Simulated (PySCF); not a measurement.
# CH7ClGeSi: core binding energies at several levels of theory

Aim: compute the core binding energies of CH7ClGeSi (`ClC[SiH2][GeH3]`) at several levels, and see how far they spread and what each costs.

Programs: PySCF 2.14.0, with density-fitted response routines of our own. Each step states its level of theory. These are calculated values for one molecule in the gas phase, unless marked as measured. Atoms are numbered from 0 throughout.

### Step 1. Starting geometry

11 atoms, charge 0, multiplicity 1; geometry from: GFN2-xTB. The atoms were then displaced at random by about 0.01 Å, so the start is not that level's minimum.

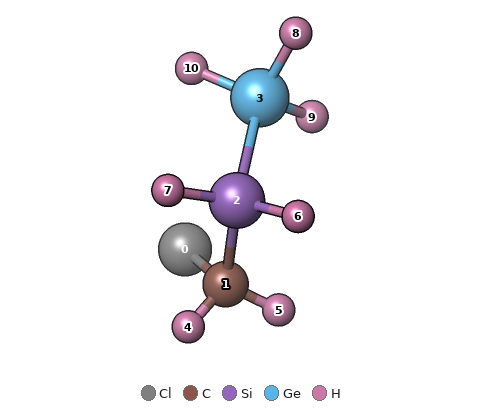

The starting geometry (chlorine grey, carbon brown, silicon purple, germanium blue, hydrogen pink), atoms numbered.

### Step 2. Optimising the geometry at PBE0-D3(BJ)/def2-SVP

What the job is given:

```
{"job": {"xc": "PBE0", "basis": "def2-SVP", "d3": "d3bj", "grid": 1, "shake": 0.01, "kind": "geom"}, "charge": 0, "multiplicity": 1}
Cl    -0.987710    -1.979980    -0.004650
C     -1.656290    -0.312210     0.228680
Si    -0.327620     0.912280    -0.387680
Ge     1.741170    -0.170360     0.069700
H     -2.587290    -0.248770    -0.330150
H     -1.870280    -0.203230     1.289300
H     -0.510060     2.184440     0.319010
H     -0.514070     1.131730    -1.816910
H      2.896700     0.750240     0.117710
H      1.765620    -0.865740     1.410420
H      2.087940    -1.224240    -0.911110
```

Launch:

```bash
$ OMP_NUM_THREADS=1 python probes_run.py task.json out
```

This one command runs all jobs of the session in turn.

The program printed:

```text
step   0  E = -2867.89234024  max force = 0.019187
step   1  E = -2867.89902079  max force = 0.004461
step   2  E = -2867.89944541  max force = 0.002112
step   3  E = -2867.89979234  max force = 0.001924
step   4  E = -2867.90001389  max force = 0.002818
step   5  E = -2867.90026221  max force = 0.002862
step   6  E = -2867.90035864  max force = 0.001144
step   7  E = -2867.90038260  max force = 0.000302
step   8  E = -2867.90038571  max force = 0.000236
optimisation converged
```

Run time: 83 s. Hardware: 1 thread of Arm Neoverse N1, shared host; peak memory 0.49 GiB.

Relaxation path:

| step | energy from step 0 (eV) | largest force component (eV/Å) |
| --- | --- | --- |
| 0 | 0.0000 | 0.9866 |
| 1 | -0.1818 | 0.2294 |
| 2 | -0.1933 | 0.1086 |
| 3 | -0.2028 | 0.0989 |
| 4 | -0.2088 | 0.1449 |
| 5 | -0.2156 | 0.1472 |
| 6 | -0.2182 | 0.0588 |
| 7 | -0.2188 | 0.0155 |
| 8 | -0.2189 | 0.0121 |

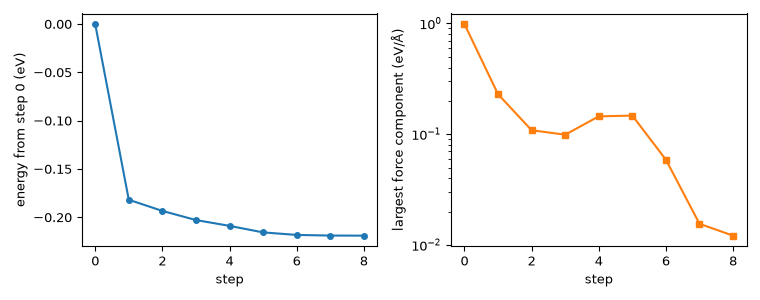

Energy and force, step by step.

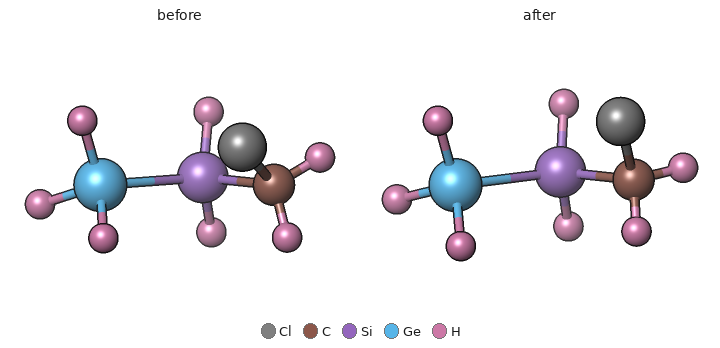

Before and after, at one scale.

Distances of close pairs at the start and the end, largest changes first:

| bond | before (Å) | after (Å) | change (Å) |
| --- | --- | --- | --- |
| Ge3–H8 | 1.478 | 1.541 | +0.063 |
| Ge3–H10 | 1.481 | 1.537 | +0.056 |
| Si2–H7 | 1.458 | 1.494 | +0.036 |
| Si2–H6 | 1.467 | 1.498 | +0.032 |
| Ge3–H9 | 1.511 | 1.541 | +0.030 |
| Cl0–C1 | 1.812 | 1.793 | -0.019 |
| C1–H5 | 1.087 | 1.100 | +0.012 |
| C1–H4 | 1.088 | 1.100 | +0.012 |

The next job starts from the end point, and lists it.

| at the end point | value |
| --- | --- |
| point group (found at 0.08 Å tolerance) | C1 |
| rotational constants (GHz, main isotopes) | 4.153, 1.226, 1.002 |
| dipole moment (D) | 1.51 |

### Step 3. Core holes by ΔSCF: SCAN, X2C

What the job is given:

```
{"job": {"kind": "xps"}, "charge": 0, "multiplicity": 1}
Cl    -1.391235    -1.998415    -0.437200
C     -1.673710    -0.353456     0.217427
Si    -0.303504     0.813135    -0.388414
Ge     1.812896    -0.140011     0.141095
H     -2.671471    -0.026941    -0.109847
H     -1.679570    -0.426659     1.314689
H     -0.477401     2.136372     0.292471
H     -0.445177     1.011195    -1.862299
H      2.921043     0.926116     0.036302
H      1.791323    -0.670622     1.587654
H      2.155694    -1.299347    -0.807940
```

Level: delta-SCF UKS SCAN, pcX-2 on the ionised atom, pcseg-1 elsewhere, spin-free X2C.

The program printed:

```text
ground state, core basis on atom 0 (Cl), 154 functions
  cycle   1  E = -2887.95935463  |g| = 2.71e-01
  cycle   2  E = -2887.96014302  |g| = 2.55e-01
  cycle   3  E = -2887.97573017  |g| = 5.63e-02
  cycle   4  E = -2887.97633895  |g| = 3.23e-02
  cycle   5  E = -2887.97658864  |g| = 5.30e-03
  cycle   6  E = -2887.97659843  |g| = 1.68e-03
  cycle   7  E = -2887.97659926  |g| = 2.32e-04
  E(ground) = -2888.13008018 Eh
hole in Cl 1s of atom 0
  cycle   1  E = -2782.77657642  |g| = 5.47e+00
  cycle   2  E = -2782.20701550  |g| = 2.39e+00
  cycle   3  E = -2775.86596622  |g| = 2.70e+00
  cycle   4  E = -2783.97306504  |g| = 3.02e-01
  cycle   5  E = -2783.94536152  |g| = 3.76e-01
  cycle   6  E = -2784.01889652  |g| = 4.42e-02
  cycle   7  E = -2784.02004037  |g| = 1.61e-02
  cycle   8  E = -2784.02019883  |g| = 4.44e-03
  cycle   9  E = -2784.02021431  |g| = 1.22e-03
  cycle  10  E = -2784.02021600  |g| = 3.42e-04
  E(ion) = -2784.18103283 Eh   <S^2> = 0.7526   hole on atom = 1.000   binding energy = 2828.598 eV
hole in Cl 2p of atom 0
  cycle   1  E = -2879.91220659  |g| = 1.70e+00
  cycle   2  E = -2878.88268369  |g| = 1.60e+00
  cycle   3  E = -2880.00208764  |g| = 7.35e-01
  cycle   4  E = -2880.35669360  |g| = 1.84e-01
  cycle   5  E = -2880.36957144  |g| = 1.27e-01
  cycle   6  E = -2880.37730547  |g| = 2.34e-02
  cycle   7  E = -2880.37764181  |g| = 7.49e-03
  cycle   8  E = -2880.37768356  |g| = 1.33e-03
  cycle   9  E = -2880.37768555  |g| = 5.18e-04
  cycle  10  E = -2880.37768516  |g| = 1.91e-04
  E(ion) = -2880.53802648 Eh   <S^2> = 0.7517   hole on atom = 1.001   binding energy = 206.590 eV
  2p3/2 = 205.989 eV   2p1/2 = 207.644 eV
ground state, core basis on atom 1 (C), 143 functions
  cycle   1  E = -2887.79400427  |g| = 5.61e-02
  cycle   2  E = -2887.79400428  |g| = 1.05e-02
  cycle   3  E = -2887.79399400  |g| = 1.19e-02
  cycle   4  E = -2887.79404113  |g| = 2.27e-03
  cycle   5  E = -2887.79404360  |g| = 2.77e-04
  E(ground) = -2887.96081348 Eh
hole in C 1s of atom 1
  cycle   1  E = -2876.48931114  |g| = 1.51e+00
  cycle   2  E = -2873.66818080  |g| = 2.38e+00
  cycle   3  E = -2876.80512898  |g| = 6.05e-01
  cycle   4  E = -2877.04409889  |g| = 2.30e-01
  cycle   5  E = -2877.06467077  |g| = 1.19e-01
  cycle   6  E = -2877.07153954  |g| = 2.08e-02
  cycle   7  E = -2877.07180927  |g| = 6.93e-03
  cycle   8  E = -2877.07184944  |g| = 1.95e-03
  cycle   9  E = -2877.07184974  |g| = 1.19e-03
  cycle  10  E = -2877.07185487  |g| = 4.54e-04
  E(ion) = -2877.23436049 Eh   <S^2> = 0.7770   hole on atom = 1.000   binding energy = 291.882 eV
ground state, core basis on atom 2 (Si), 154 functions
  cycle   1  E = -2887.88450785  |g| = 2.86e-01
  cycle   2  E = -2887.88454155  |g| = 3.41e-02
  cycle   3  E = -2887.88444915  |g| = 3.11e-02
  cycle   4  E = -2887.88463380  |g| = 1.08e-02
  cycle   5  E = -2887.88466450  |g| = 1.03e-03
  cycle   6  E = -2887.88466331  |g| = 1.28e-04
  E(ground) = -2888.01036739 Eh
hole in Si 1s of atom 2
  cycle   1  E = -2818.94773218  |g| = 4.35e+00
  cycle   2  E = -2818.86302938  |g| = 2.21e+00
  cycle   3  E = -2819.50210457  |g| = 8.42e-01
  cycle   4  E = -2819.95770395  |g| = 3.06e-01
  cycle   5  E = -2820.01297088  |g| = 1.24e-01
  cycle   6  E = -2820.02026273  |g| = 4.77e-02
  cycle   7  E = -2820.02149893  |g| = 8.08e-03
  cycle   8  E = -2820.02154013  |g| = 3.37e-03
  cycle   9  E = -2820.02154508  |g| = 7.09e-04
  cycle  10  E = -2820.02154436  |g| = 1.72e-04
  E(ion) = -2820.15429772 Eh   <S^2> = 0.7524   hole on atom = 1.000   binding energy = 1846.458 eV
hole in Si 2p of atom 2
  cycle   1  E = -2883.60655421  |g| = 1.24e+00
  cycle   2  E = -2883.33248430  |g| = 1.20e+00
  cycle   3  E = -2883.88248000  |g| = 2.83e-01
  cycle   4  E = -2883.93722572  |g| = 1.02e-01
  cycle   5  E = -2883.94204130  |g| = 5.76e-02
  cycle   6  E = -2883.94396245  |g| = 7.42e-03
  cycle   7  E = -2883.94398954  |g| = 3.59e-03
  cycle   8  E = -2883.94399813  |g| = 6.44e-04
  cycle   9  E = -2883.94399832  |g| = 2.20e-04
  E(ion) = -2884.08032375 Eh   <S^2> = 0.7527   hole on atom = 1.002   binding energy = 106.942 eV
  2p3/2 = 106.739 eV   2p1/2 = 107.362 eV
```

Run time: 40 s. Hardware: 1 thread of Arm Neoverse N1, shared host; peak memory 0.48 GiB.

The holes in one table. −ε is the ground-state orbital energy:

| hole | stands for | environment | ΔSCF (eV; 2p as the shell's mean) | −ε (eV) | ⟨S²⟩ |
| --- | --- | --- | --- | --- | --- |
| Cl1s on Cl0 | Cl0 | chlorine bonded to C | 2828.60 | 2763.6 | 0.753 |
| Cl2p on Cl0 | Cl0 | chlorine bonded to C | 206.54 | 193.4 | 0.752 |
| C1s on C1 | C1 | sp3 CH2 bonded to Cl and Si | 291.88 | 275.3 | 0.777 |
| Si1s on Si2 | Si2 | silicon bonded to C, Ge, 2 H | 1846.46 | 1793.7 | 0.752 |
| Si2p on Si2 | Si2 | silicon bonded to C, Ge, 2 H | 106.95 | 96.5 | 0.753 |

With the spin-orbit splitting: Cl0 2p3/2 205.99, 2p1/2 207.64 eV; Si2 2p3/2 106.74, 2p1/2 107.36 eV. The table gives each 2p level as the mean over the whole 2p shell (two parts 2p3/2, one part 2p1/2), which differs a little from the single hole in the log.

### Step 4. X-ray photoelectron lines: B3LYP, X2C

Settings changed since step 3:

```diff
@@ -1,2 +1,2 @@
-{"job": {"kind": "xps"}, "charge": 0, "multiplicity": 1}
+{"job": {"kind": "xps", "xc": "B3LYP"}, "charge": 0, "multiplicity": 1}
 Cl    -1.391235    -1.998415    -0.437200
```

With the program's defaults for keys left out, this is: delta-SCF UKS B3LYP, pcX-2 on the ionised atom, pcseg-1 elsewhere, spin-free X2C.

The program printed:

```text
ground state, core basis on atom 0 (Cl), 154 functions
  cycle   1  E = -2888.06668677  |g| = 2.31e-01
  cycle   2  E = -2888.07048729  |g| = 2.13e-01
  cycle   3  E = -2888.08087851  |g| = 3.15e-02
  cycle   4  E = -2888.08102166  |g| = 1.61e-02
  cycle   5  E = -2888.08108628  |g| = 4.01e-03
  cycle   6  E = -2888.08109126  |g| = 8.47e-04
  cycle   7  E = -2888.08108971  |g| = 9.74e-05
  E(ground) = -2888.08467147 Eh
hole in Cl 1s of atom 0
  cycle   1  E = -2782.97173039  |g| = 5.52e+00
  cycle   2  E = -2782.94216473  |g| = 2.31e+00
  cycle   3  E = -2783.60576911  |g| = 1.06e+00
  cycle   4  E = -2784.19773594  |g| = 1.91e-01
  cycle   5  E = -2784.21054649  |g| = 1.31e-01
  cycle   6  E = -2784.21861204  |g| = 1.77e-02
  cycle   7  E = -2784.21881057  |g| = 5.29e-03
  cycle   8  E = -2784.21883514  |g| = 1.04e-03
  cycle   9  E = -2784.21883632  |g| = 2.16e-04
  E(ion) = -2784.22248790 Eh   <S^2> = 0.7513   hole on atom = 1.000   binding energy = 2826.234 eV
hole in Cl 2p of atom 0
  cycle   1  E = -2880.03713074  |g| = 1.66e+00
  cycle   2  E = -2879.91024584  |g| = 1.32e+00
  cycle   3  E = -2880.44684417  |g| = 2.82e-01
  cycle   4  E = -2880.49169832  |g| = 1.18e-01
  cycle   5  E = -2880.49816995  |g| = 5.09e-02
  cycle   6  E = -2880.49940794  |g| = 6.59e-03
  cycle   7  E = -2880.49944097  |g| = 1.64e-03
  cycle   8  E = -2880.49944048  |g| = 4.47e-04
  E(ion) = -2880.50308438 Eh   <S^2> = 0.7528   hole on atom = 1.001   binding energy = 206.305 eV
  2p3/2 = 205.590 eV   2p1/2 = 207.248 eV
ground state, core basis on atom 1 (C), 143 functions
  cycle   1  E = -2887.89651567  |g| = 4.20e-02
  cycle   2  E = -2887.89647083  |g| = 1.98e-02
  cycle   3  E = -2887.89647625  |g| = 1.88e-02
  cycle   4  E = -2887.89656846  |g| = 9.89e-04
  cycle   5  E = -2887.89656855  |g| = 1.41e-04
  E(ground) = -2887.90013541 Eh
hole in C 1s of atom 1
  cycle   1  E = -2876.59657829  |g| = 1.52e+00
  cycle   2  E = -2874.05906093  |g| = 2.35e+00
  cycle   3  E = -2876.97751510  |g| = 5.23e-01
  cycle   4  E = -2877.15525156  |g| = 1.81e-01
  cycle   5  E = -2877.16904182  |g| = 8.01e-02
  cycle   6  E = -2877.17223898  |g| = 1.30e-02
  cycle   7  E = -2877.17234807  |g| = 2.93e-03
  cycle   8  E = -2877.17235644  |g| = 9.49e-04
  cycle   9  E = -2877.17235832  |g| = 4.46e-04
  E(ion) = -2877.17593465 Eh   <S^2> = 0.7633   hole on atom = 1.000   binding energy = 291.820 eV
ground state, core basis on atom 2 (Si), 154 functions
  cycle   1  E = -2887.96035427  |g| = 1.64e-01
  cycle   2  E = -2887.96041086  |g| = 3.64e-02
  cycle   3  E = -2887.96043746  |g| = 2.51e-02
  cycle   4  E = -2887.96054729  |g| = 7.06e-03
  cycle   5  E = -2887.96056286  |g| = 9.54e-04
  cycle   6  E = -2887.96056309  |g| = 6.28e-05
  E(ground) = -2887.96435857 Eh
hole in Si 1s of atom 2
  cycle   1  E = -2819.06129222  |g| = 4.39e+00
  cycle   2  E = -2819.25851973  |g| = 2.08e+00
  cycle   3  E = -2819.87694489  |g| = 6.65e-01
  cycle   4  E = -2820.11866065  |g| = 2.35e-01
  cycle   5  E = -2820.15381086  |g| = 6.42e-02
  cycle   6  E = -2820.15571700  |g| = 2.31e-02
  cycle   7  E = -2820.15599530  |g| = 4.01e-03
  cycle   8  E = -2820.15600558  |g| = 6.93e-04
  cycle   9  E = -2820.15600675  |g| = 1.87e-04
  E(ion) = -2820.15975745 Eh   <S^2> = 0.7519   hole on atom = 1.000   binding energy = 1845.057 eV
hole in Si 2p of atom 2
  cycle   1  E = -2883.68998618  |g| = 1.23e+00
  cycle   2  E = -2883.60007431  |g| = 1.07e+00
  cycle   3  E = -2884.00601796  |g| = 1.91e-01
  cycle   4  E = -2884.02954104  |g| = 7.01e-02
  cycle   5  E = -2884.03204219  |g| = 3.40e-02
  cycle   6  E = -2884.03267071  |g| = 3.73e-03
  cycle   7  E = -2884.03267913  |g| = 1.03e-03
  cycle   8  E = -2884.03268063  |g| = 3.45e-04
  E(ion) = -2884.03646029 Eh   <S^2> = 0.7524   hole on atom = 1.002   binding energy = 106.884 eV
  2p3/2 = 106.685 eV   2p1/2 = 107.303 eV
```

Wall time 60 s (1 thread of Arm Neoverse N1, shared host); peak memory 0.58 GiB.

Binding energies by hole, beside the orbital energy of the ground state; the difference holds orbital relaxation and, for a density functional, its self-interaction error:

| hole | stands for | environment | ΔSCF (eV; 2p as the shell's mean) | −ε (eV) | ⟨S²⟩ |
| --- | --- | --- | --- | --- | --- |
| Cl1s on Cl0 | Cl0 | chlorine bonded to C | 2826.23 | 2772.0 | 0.751 |
| Cl2p on Cl0 | Cl0 | chlorine bonded to C | 206.14 | 196.2 | 0.753 |
| C1s on C1 | C1 | sp3 CH2 bonded to Cl and Si | 291.82 | 278.6 | 0.763 |
| Si1s on Si2 | Si2 | silicon bonded to C, Ge, 2 H | 1845.06 | 1803.2 | 0.752 |
| Si2p on Si2 | Si2 | silicon bonded to C, Ge, 2 H | 106.89 | 99.1 | 0.752 |

With the spin-orbit splitting: Cl0 2p3/2 205.59, 2p1/2 207.25 eV; Si2 2p3/2 106.68, 2p1/2 107.30 eV. The table gives each 2p level as the mean over the whole 2p shell (two parts 2p3/2, one part 2p1/2), which differs a little from the single hole in the log.

### Step 5. Core-electron binding energies: PBE0, X2C

Settings changed since step 4:

```diff
@@ -1,2 +1,2 @@
-{"job": {"kind": "xps", "xc": "B3LYP"}, "charge": 0, "multiplicity": 1}
+{"job": {"kind": "xps", "xc": "PBE0"}, "charge": 0, "multiplicity": 1}
 Cl    -1.391235    -1.998415    -0.437200
```

Method: delta-SCF UKS PBE0, pcX-2 on the ionised atom, pcseg-1 elsewhere, spin-free X2C.

The program printed:

```text
ground state, core basis on atom 0 (Cl), 154 functions
  cycle   1  E = -2887.38273747  |g| = 2.12e-01
  cycle   2  E = -2887.38642180  |g| = 1.92e-01
  cycle   3  E = -2887.39479235  |g| = 3.68e-02
  cycle   4  E = -2887.39502552  |g| = 1.83e-02
  cycle   5  E = -2887.39511334  |g| = 2.62e-03
  cycle   6  E = -2887.39511409  |g| = 6.70e-04
  cycle   7  E = -2887.39511226  |g| = 7.83e-05
  E(ground) = -2887.39799726 Eh
hole in Cl 1s of atom 0
  cycle   1  E = -2782.30752298  |g| = 5.51e+00
  cycle   2  E = -2782.77825476  |g| = 2.07e+00
  cycle   3  E = -2783.34126737  |g| = 6.73e-01
  cycle   4  E = -2783.54221557  |g| = 1.48e-01
  cycle   5  E = -2783.55422228  |g| = 4.47e-02
  cycle   6  E = -2783.55520148  |g| = 1.25e-02
  cycle   7  E = -2783.55528689  |g| = 3.71e-03
  cycle   8  E = -2783.55529499  |g| = 5.04e-04
  cycle   9  E = -2783.55529459  |g| = 1.48e-04
  E(ion) = -2783.55822177 Eh   <S^2> = 0.7513   hole on atom = 1.000   binding energy = 2825.624 eV
hole in Cl 2p of atom 0
  cycle   1  E = -2879.35781074  |g| = 1.65e+00
  cycle   2  E = -2879.43746101  |g| = 1.15e+00
  cycle   3  E = -2879.80260873  |g| = 1.63e-01
  cycle   4  E = -2879.81773226  |g| = 6.18e-02
  cycle   5  E = -2879.82001154  |g| = 2.33e-02
  cycle   6  E = -2879.82026872  |g| = 3.72e-03
  cycle   7  E = -2879.82027959  |g| = 1.06e-03
  cycle   8  E = -2879.82027969  |g| = 3.04e-04
  E(ion) = -2879.82319192 Eh   <S^2> = 0.7534   hole on atom = 1.001   binding energy = 206.121 eV
  2p3/2 = 205.410 eV   2p1/2 = 207.063 eV
ground state, core basis on atom 1 (C), 143 functions
  cycle   1  E = -2887.21037473  |g| = 5.88e-02
  cycle   2  E = -2887.21032218  |g| = 2.22e-02
  cycle   3  E = -2887.21031649  |g| = 2.28e-02
  cycle   4  E = -2887.21045364  |g| = 1.13e-03
  cycle   5  E = -2887.21045292  |g| = 1.21e-04
  E(ground) = -2887.21352400 Eh
hole in C 1s of atom 1
  cycle   1  E = -2875.92797541  |g| = 1.51e+00
  cycle   2  E = -2874.64259835  |g| = 2.02e+00
  cycle   3  E = -2876.40774892  |g| = 4.01e-01
  cycle   4  E = -2876.49781884  |g| = 9.11e-02
  cycle   5  E = -2876.50274782  |g| = 2.72e-02
  cycle   6  E = -2876.50320525  |g| = 6.11e-03
  cycle   7  E = -2876.50327310  |g| = 3.32e-03
  cycle   8  E = -2876.50329084  |g| = 1.41e-03
  cycle   9  E = -2876.50329446  |g| = 2.91e-04
  E(ion) = -2876.50633970 Eh   <S^2> = 0.7683   hole on atom = 1.000   binding energy = 291.357 eV
ground state, core basis on atom 2 (Si), 154 functions
  cycle   1  E = -2887.27278629  |g| = 2.08e-01
  cycle   2  E = -2887.27279953  |g| = 3.04e-02
  cycle   3  E = -2887.27275426  |g| = 2.91e-02
  cycle   4  E = -2887.27294585  |g| = 5.56e-03
  cycle   5  E = -2887.27295268  |g| = 6.02e-04
  cycle   6  E = -2887.27295225  |g| = 4.72e-05
  E(ground) = -2887.27618500 Eh
hole in Si 1s of atom 2
  cycle   1  E = -2818.40420157  |g| = 4.39e+00
  cycle   2  E = -2818.75072274  |g| = 1.93e+00
  cycle   3  E = -2819.29626035  |g| = 5.72e-01
  cycle   4  E = -2819.47348420  |g| = 1.91e-01
  cycle   5  E = -2819.49702530  |g| = 4.64e-02
  cycle   6  E = -2819.49802321  |g| = 1.65e-02
  cycle   7  E = -2819.49816410  |g| = 2.74e-03
  cycle   8  E = -2819.49816920  |g| = 4.97e-04
  E(ion) = -2819.50136472 Eh   <S^2> = 0.7520   hole on atom = 1.000   binding energy = 1844.247 eV
hole in Si 2p of atom 2
  cycle   1  E = -2883.01491368  |g| = 1.23e+00
  cycle   2  E = -2882.99822694  |g| = 9.78e-01
  cycle   3  E = -2883.33578761  |g| = 1.68e-01
  cycle   4  E = -2883.35422143  |g| = 5.81e-02
  cycle   5  E = -2883.35597120  |g| = 2.69e-02
  cycle   6  E = -2883.35636625  |g| = 2.91e-03
  cycle   7  E = -2883.35637241  |g| = 9.52e-04
  cycle   8  E = -2883.35637458  |g| = 3.41e-04
  E(ion) = -2883.35959238 Eh   <S^2> = 0.7530   hole on atom = 1.002   binding energy = 106.576 eV
  2p3/2 = 106.378 eV   2p1/2 = 106.994 eV
```

Run time: 57 s. Hardware: 1 thread of Arm Neoverse N1, shared host; peak memory 0.58 GiB.

The holes in one table. −ε is the ground-state orbital energy:

| hole | stands for | environment | ΔSCF (eV; 2p as the shell's mean) | −ε (eV) | ⟨S²⟩ |
| --- | --- | --- | --- | --- | --- |
| Cl1s on Cl0 | Cl0 | chlorine bonded to C | 2825.62 | 2777.1 | 0.751 |
| Cl2p on Cl0 | Cl0 | chlorine bonded to C | 205.96 | 197.5 | 0.753 |
| C1s on C1 | C1 | sp3 CH2 bonded to Cl and Si | 291.36 | 280.0 | 0.768 |
| Si1s on Si2 | Si2 | silicon bonded to C, Ge, 2 H | 1844.25 | 1807.0 | 0.752 |
| Si2p on Si2 | Si2 | silicon bonded to C, Ge, 2 H | 106.58 | 99.9 | 0.753 |

With the spin-orbit splitting: Cl0 2p3/2 205.41, 2p1/2 207.06 eV; Si2 2p3/2 106.38, 2p1/2 106.99 eV. The table gives each 2p level as the mean over the whole 2p shell (two parts 2p3/2, one part 2p1/2), which differs a little from the single hole in the log.

(Part 1 of 3 ends here.)
